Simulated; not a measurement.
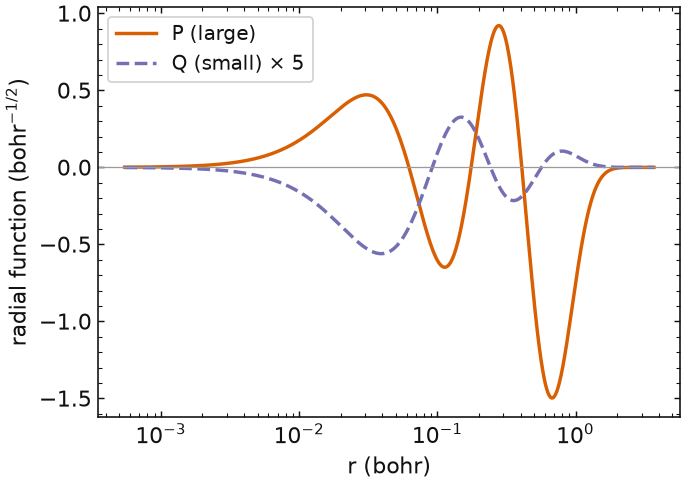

The uranium ion U²⁸⁺; electrons: [Kr] 4d10 4f14 5s2 5p1 6d1 (open shells shared over both j by 2j + 1). Level of theory: Dirac Kohn-Sham, LDA (Slater exchange, Perdew-Wang correlation), spin-unpolarised, spherical densities, point nucleus. Computed with the in-house radial solver.

The plot shows the large and small radial components of the 5p3/2 spinor.

Read the plot.

Answer. The spinor has κ = −2: the large component has l = 1 and 3 radial nodes (r = 0.0623, 0.175 and 0.408 bohr), the small one has l = 2. The small component carries 0.13 % of the norm; ⟨r⟩ = 0.683 bohr and the eigenvalue is −845.9 eV.

Run time: the run behind this took 0.17 s (wall time) on one thread (processor not recorded).
